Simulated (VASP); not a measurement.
## InSb2As3: geometry relaxation (part 1 of 3)

The run: geometry relaxation of InSb2As3 (I4/mmm, 6 atoms in the cell). Method and program: Kohn-Sham DFT of a periodic cell, PBE, VASP PAW PBE potentials, recommended, no spin polarisation (VASP 6.6.1).

The structure was built on a prototype by a generator; it need not be a known phase.

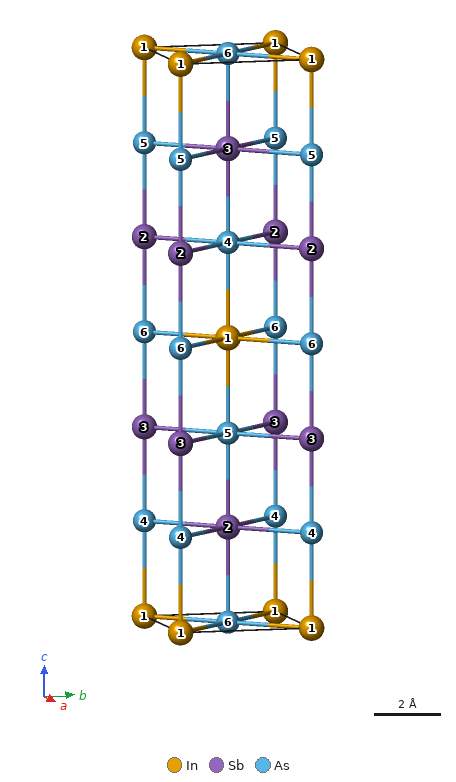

**Figure 1.** The starting structure (ball-and-stick view of the cell 2 times as large as that of the calculation, set on its symmetry axes, seen slightly off an axis; atoms are numbered from 1 in the order of the input). Near neighbours in the crystal (not all of them lie inside the picture): In has 6 As at 2.91 Å; Sb has 6 As at 2.87 to 2.91 Å; As has 1 In at 2.91 Å and 5 Sb at 2.87 to 2.91 Å; As has 4 In at 2.91 Å and 2 Sb at 2.91 Å.

**INCAR**
```
SYSTEM = InSb2As3
PREC     = Accurate       ! precision mode
ENCUT    = 520            ! plane-wave cutoff, eV
EDIFF    = 1E-6           ! SCF threshold, eV
ISMEAR   = 0              ! smearing method
SIGMA    = 0.1            ! smearing width, eV
LREAL    = .False.        ! projectors in reciprocal space
LASPH    = .True.         ! aspherical terms in the spheres
NELM     = 120            ! most SCF steps
ALGO     = Normal         ! electronic algorithm
ISIF     = 3              ! what is computed and relaxed
LWAVE    = .False.        ! write WAVECAR
LCHARG   = .False.        ! write CHGCAR
GGA      = PE             ! functional
IBRION   = 2              ! ionic algorithm
NSW      = 90             ! ionic steps
EDIFFG   = -0.01          ! ionic threshold
KPAR     = 8
```

**KPOINTS**
```
Automatic mesh
0
Gamma
  10 10 10
  0 0 0
```

**POSCAR**
```
InSb2As3
1.0
   -2.0610000000      2.0610000000      8.6930000000
    2.0610000000     -2.0610000000      8.6930000000
    2.0610000000      2.0610000000     -8.6930000000
In Sb As
1 2 3
Direct
    0.0000000000      0.0000000000      0.0000000000
    0.6672610100      0.6672610100      0.0000000000
    0.3327389900      0.3327389900      0.0000000000
    0.1676061200      0.1676061200      0.0000000000
    0.8323938800      0.8323938800      0.0000000000
    0.5000000000      0.5000000000      0.0000000000
```

Machine: 8 threads of Intel Xeon (Sapphire Rapids), 256 GiB of memory available, shared host.

Command:
```bash
cat potpaw_PBE.64/In_d/POTCAR potpaw_PBE.64/Sb/POTCAR potpaw_PBE.64/As/POTCAR > POTCAR
mpirun -np 8 vasp_std > vasp.out
```

**OSZICAR**
```
N       E                     dE             d eps       ncg     rms          rms(c)
DAV:   1     0.277832591639E+03    0.27783E+03   -0.15240E+04  4692   0.152E+03
DAV:   2     0.421146408840E+01   -0.27362E+03   -0.26873E+03  5218   0.340E+02
DAV:   3    -0.240067377753E+02   -0.28218E+02   -0.27460E+02  5956   0.108E+02
DAV:   4    -0.251320097230E+02   -0.11253E+01   -0.11130E+01  5783   0.232E+01
DAV:   5    -0.251779134140E+02   -0.45904E-01   -0.45858E-01  7216   0.471E+00    0.533E+00
DAV:   6    -0.247959508744E+02    0.38196E+00   -0.13343E+00  6813   0.774E+00    0.311E+00
DAV:   7    -0.248082639163E+02   -0.12313E-01   -0.31126E-01  5886   0.294E+00    0.104E+00
DAV:   8    -0.248077314963E+02    0.53242E-03   -0.24754E-02  5939   0.944E-01    0.358E-01
DAV:   9    -0.248083118880E+02   -0.58039E-03   -0.43647E-03  5773   0.396E-01    0.927E-02
DAV:  10    -0.248083940692E+02   -0.82181E-04   -0.28364E-04  5835   0.111E-01    0.492E-02
DAV:  11    -0.248084414593E+02   -0.47390E-04   -0.72966E-05  5841   0.517E-02    0.145E-02
DAV:  12    -0.248084450734E+02   -0.36141E-05   -0.86833E-06  5716   0.178E-02    0.776E-03
DAV:  13    -0.248084452924E+02   -0.21895E-06   -0.22460E-06  4469   0.813E-03
   1 F= -.24808445E+02 E0= -.24802605E+02  d E =-.248084E+02
       N       E                     dE             d eps       ncg     rms          rms(c)
DAV:   1    -0.248202391209E+02   -0.11794E-01   -0.39735E-01  5154   0.422E+00    0.443E-01
DAV:   2    -0.248146487684E+02    0.55904E-02   -0.15381E-02  6619   0.102E+00    0.271E-01
DAV:   3    -0.248114142311E+02    0.32345E-02   -0.67915E-03  6655   0.681E-01    0.502E-02
DAV:   4    -0.248114436654E+02   -0.29434E-04   -0.50141E-04  5785   0.156E-01    0.545E-02
DAV:   5    -0.248114424956E+02    0.11697E-05   -0.30968E-05  7492   0.427E-02    0.318E-02
DAV:   6    -0.248114425420E+02   -0.46396E-07   -0.31891E-06  4825   0.149E-02
   2 F= -.24811443E+02 E0= -.24806257E+02  d E =-.299725E-02
       N       E                     dE             d eps       ncg     rms          rms(c)
DAV:   1    -0.248114430578E+02   -0.56215E-06   -0.81935E-06  5427   0.216E-02    0.299E-03
DAV:   2    -0.248114429075E+02    0.15028E-06   -0.37448E-07  3277   0.534E-03
   3 F= -.24811443E+02 E0= -.24806260E+02  d E =-.299762E-02
       N       E                     dE             d eps       ncg     rms          rms(c)
DAV:   1    -0.248115837248E+02   -0.14067E-03   -0.33797E-03  6029   0.706E-01    0.625E-02
DAV:   2    -0.248115017195E+02    0.82005E-04   -0.21872E-04  6644   0.220E-01    0.241E-02
DAV:   3    -0.248114820028E+02    0.19717E-04   -0.53522E-05  6934   0.950E-02    0.115E-02
DAV:   4    -0.248114808300E+02    0.11728E-05   -0.18018E-06  3716   0.122E-02    0.707E-03
DAV:   5    -0.248114792385E+02    0.15915E-05   -0.86653E-07  2829   0.108E-02    0.130E-03
DAV:   6    -0.248114790158E+02    0.22271E-06   -0.29554E-07  2801   0.697E-03
   4 F= -.24811479E+02 E0= -.24806298E+02  d E =-.361083E-04
       N       E                     dE             d eps       ncg     rms          rms(c)
DAV:   1    -0.248115099236E+02   -0.30685E-04   -0.87818E-04  5970   0.359E-01    0.319E-02
DAV:   2    -0.248114886737E+02    0.21250E-04   -0.57185E-05  6672   0.112E-01    0.123E-02
DAV:   3    -0.248114830331E+02    0.56407E-05   -0.13351E-05  5238   0.486E-02    0.374E-03
DAV:   4    -0.248114821706E+02    0.86246E-06   -0.14599E-06  3239   0.956E-03
   5 F= -.24811482E+02 E0= -.24806303E+02  d E =-.392631E-04
       N       E                     dE             d eps       ncg     rms          rms(c)
DAV:   1    -0.248115237131E+02   -0.40680E-04   -0.10552E-03  5000   0.296E-01    0.192E-02
DAV:   2    -0.248115179010E+02    0.58122E-05   -0.56511E-05  6048   0.781E-02    0.876E-03
DAV:   3    -0.248115164763E+02    0.14247E-05   -0.57104E-06  4426   0.313E-02    0.206E-03
DAV:   4    -0.248115168243E+02   -0.34805E-06   -0.70704E-07  2857   0.687E-03
   6 F= -.24811517E+02 E0= -.24806344E+02  d E =-.346538E-04
```

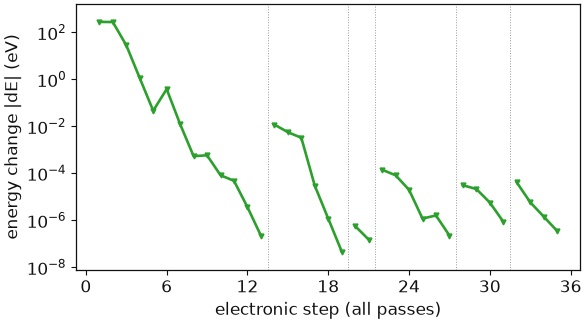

**Figure 2.** Convergence of the self-consistent field: energy change |dE| against the electronic step. Each stretch between dotted lines is the SCF of one geometry step of a relaxation. The 6 ionic steps take 2 to 13 electronic steps each. The density is held fixed in the first few steps, and dE rises again when its update begins.

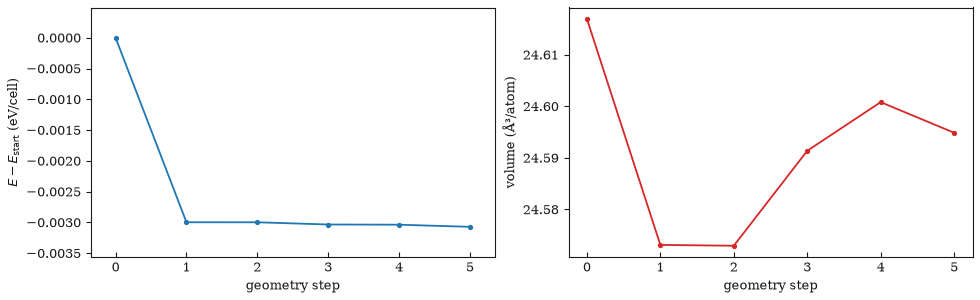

**Figure 3.** Progress of the relaxation, step by step (steps are counted from 0).

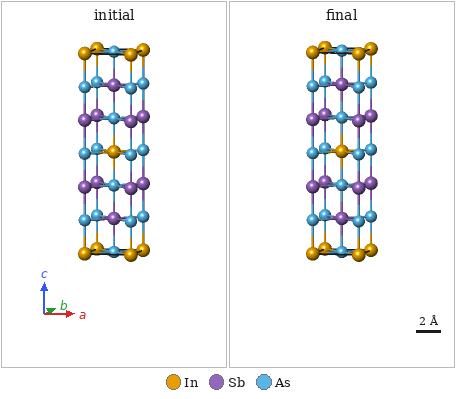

**Figure 4.** Before (left) and after (right) the relaxation, at one scale (ball-and-stick view of the cell 2 times as large as that of the calculation, set on its symmetry axes, seen at an oblique angle). After 5 geometry steps the energy has fallen by 3.1 meV per cell of the calculation. Largest force component: 0.026 eV/Å at the start, 0.0073 eV/Å at the end. The atoms keep their places relative to the cell (all moves are under 0.005 Å). The volume changes by −0.1 %, with a = b 4.122 → 4.109 Å (−0.3 %), c 17.386 → 17.480 Å (+0.5 %). Among the contacts that change: Sb2–As5 2.871 → 2.890 Å, In1–As4 2.914 → 2.930 Å, Sb2–As6 2.908 → 2.920 Å, In1–As6 2.915 → 2.906 Å. The space group stays I4/mmm (No. 139). (Atoms are counted from 1 in the order of the input.)

**Parts of OUTCAR**
```
SYSTEM = InSb2As3
   PREC = Accurate
   ENCUT = 520
   EDIFF = 1E-6
   ISMEAR = 0
   LREAL = .False.
   LASPH = .True.
   NELM = 120
   ISIF = 3
   GGA = PE
   IBRION = 2
   NSW = 90
   EDIFFG = -0.01

 ion  position               nearest neighbor table
   1  0.000  0.000  0.000-   4 2.91   5 2.91   6 2.91   6 2.91   6 2.91   6 2.91
   2  0.667  0.667  0.000-   5 2.87   6 2.91   4 2.91   4 2.91   4 2.91   4 2.91
   3  0.333  0.333  0.000-   4 2.87   6 2.91   5 2.91   5 2.91   5 2.91   5 2.91
   4  0.168  0.168  0.000-   3 2.87   1 2.91   2 2.91   2 2.91   2 2.91   2 2.91
   5  0.832  0.832  0.000-   2 2.87   1 2.91   3 2.91   3 2.91   3 2.91   3 2.91
   6  0.500  0.500  0.000-   2 2.91   3 2.91   1 2.91   1 2.91   1 2.91   1 2.91

  LATTYP: Found a body centered tetragonal cell.
 ALAT       =     4.1220000000
 C/A-ratio  =     4.2178554100

  Lattice vectors:

 A1 = (  -2.0610000000,   2.0610000000,   8.6930000000)
 A2 = (   2.0610000000,  -2.0610000000,   8.6930000000)
 A3 = (   2.0610000000,   2.0610000000,  -8.6930000000)

Analysis of symmetry for initial positions (statically):
=====================================================================
 Subroutine PRICEL returns:
 Original cell was already a primitive cell.

 Routine SETGRP: Setting up the symmetry group for a
 body centered tetragonal supercell.

 Subroutine GETGRP returns: Found 16 space group operations
 (whereof 16 operations were pure point group operations)
 out of a pool of 16 trial point group operations.

The static configuration has the point symmetry D_4h.

Analysis of symmetry for dynamics (positions and initial velocities):
=====================================================================
 Subroutine PRICEL returns:
 Original cell was already a primitive cell.

 Routine SETGRP: Setting up the symmetry group for a
 body centered tetragonal supercell.

 Subroutine GETGRP returns: Found 16 space group operations
 (whereof 16 operations were pure point group operations)
 out of a pool of 16 trial point group operations.

The dynamic configuration has the point symmetry D_4h.

 Subroutine INISYM returns: Found 16 space group operations
 (whereof 16 operations are pure point group operations),
 and found     1 'primitive' translations

----------------------------------------------------------------------------------------

                                     Primitive cell

  volume of cell :     147.7018

  direct lattice vectors                    reciprocal lattice vectors
    -2.061000000  2.061000000  8.693000000     0.000000000  0.242600679  0.057517543
     2.061000000 -2.061000000  8.693000000     0.242600679  0.000000000  0.057517543
     2.061000000  2.061000000 -8.693000000     0.242600679  0.242600679  0.000000000

  length of vectors
     9.168625360  9.168625360  9.168625360     0.249325806  0.249325806  0.343089171

  position of ions in fractional coordinates (direct lattice)
     0.000000000  0.000000000  0.000000000
     0.667261010  0.667261010  0.000000000
     0.332738990  0.332738990  0.000000000
     0.167606120  0.167606120  0.000000000
     0.832393880  0.832393880  0.000000000
     0.500000000  0.500000000  0.000000000

  ion indices of the primitive-cell ions
   primitive index   ion index
                 1           1
                 2           2
                 3           3
                 4           4
                 5           5
                 6           6

----------------------------------------------------------------------------------------

 KPOINTS: Automatic mesh

Automatic generation of k-mesh.
 Grid dimensions read from file:
 generate k-points for:   10   10   10

 Generating k-lattice:

  Cartesian coordinates                     Fractional coordinates (reciprocal lattice)
     0.000000000  0.024260068  0.005751754     0.100000000 -0.000000000  0.000000000
     0.024260068  0.000000000  0.005751754    -0.000000000  0.100000000  0.000000000
     0.024260068  0.024260068  0.000000000     0.000000000  0.000000000  0.100000000

  Length of vectors
     0.024932581  0.024932581  0.034308917

  Shift w.r.t. Gamma in fractional coordinates (k-lattice)
     0.000000000  0.000000000  0.000000000

 Subroutine IBZKPT returns following result:
 ===========================================

 Found    102 irreducible k-points:

 Following reciprocal coordinates:
            Coordinates               Weight
  0.000000  0.000000  0.000000      1.000000
  0.100000 -0.000000  0.000000      8.000000
  0.200000 -0.000000  0.000000      8.000000
  0.300000 -0.000000  0.000000      8.000000
  0.400000 -0.000000  0.000000      8.000000
  0.500000 -0.000000  0.000000      4.000000
  0.100000  0.100000  0.000000      8.000000
  0.200000  0.100000  0.000000     16.000000
  0.300000  0.100000  0.000000     16.000000
  0.400000  0.100000  0.000000     16.000000
  0.500000  0.100000  0.000000     16.000000
 -0.400000  0.100000  0.000000     16.000000
 -0.300000  0.100000 -0.000000     16.000000
 -0.200000  0.100000 -0.000000     16.000000
 -0.100000  0.100000  0.000000      4.000000
  0.200000  0.200000  0.000000      8.000000
  0.300000  0.200000  0.000000     16.000000
  0.400000  0.200000 -0.000000     16.000000
  0.500000  0.200000  0.000000     16.000000
 -0.400000  0.200000 -0.000000     16.000000
 -0.300000  0.200000 -0.000000     16.000000
 -0.200000  0.200000  0.000000      4.000000
  0.300000  0.300000  0.000000      8.000000
  0.400000  0.300000 -0.000000     16.000000
 [... further k-points ...]
```

Cost: the PBE cell relaxation behind this (6 atoms in its input) took 12 min of wall time on 8 MPI ranks of Intel Xeon Platinum 8488C (Sapphire Rapids). The machine was shared, so the time is rough.
